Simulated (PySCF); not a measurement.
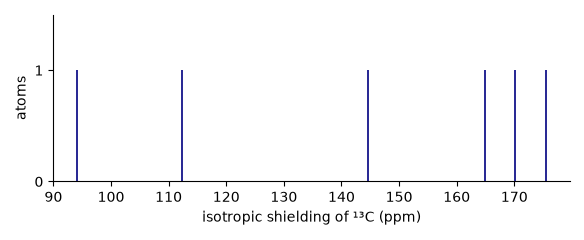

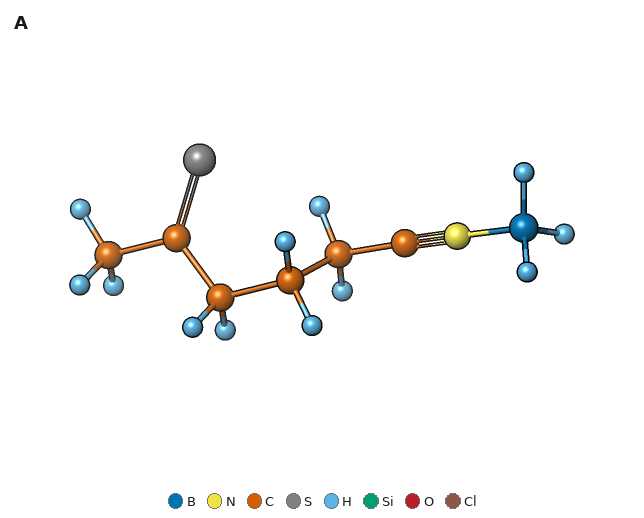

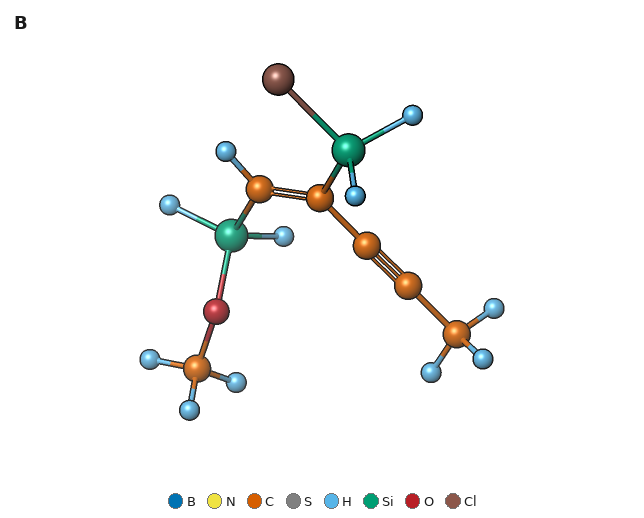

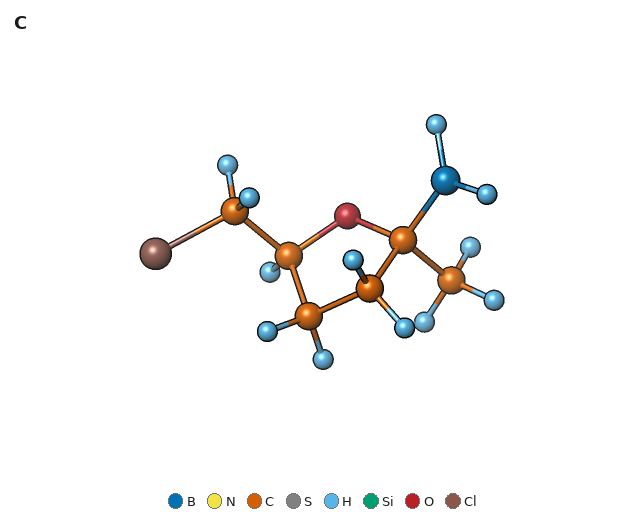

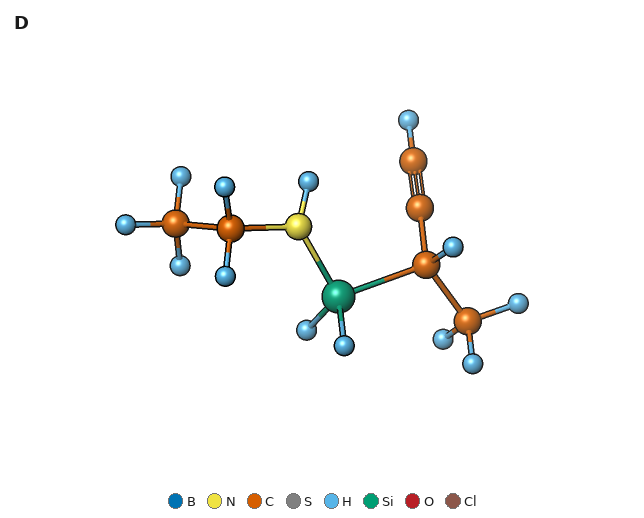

The sticks are computed shieldings of one of the molecules, for one fixed geometry (GFN2-xTB) with near-equal lines merged to their mean. Low shielding means a high chemical shift. Method: GIAO PBE0/pcSseg-1 NMR shielding, non-relativistic, gas phase (PySCF 2.14.0).

Match the spectrum to a structure.

D, `C#C[C@H](C)[SiH2]NCC`. Its 6 C atoms give lines at 94.0, 112.3, 144.6, 164.9, 170.1, 175.5 ppm.

The geometry is semi-empirical. Around B, Si such bond lengths and angles can be off by a tenth of an ångström or more and by several degrees, and values that hang on the shape move with them.

Run times: 4 timed runs behind this (PBE0/pcSseg-1 NMR shielding; inputs of 21 atoms) took 84 s to 1.7 min of wall time each, on one thread of Arm Neoverse N1. The hosts were shared with other jobs, which can slow a run.
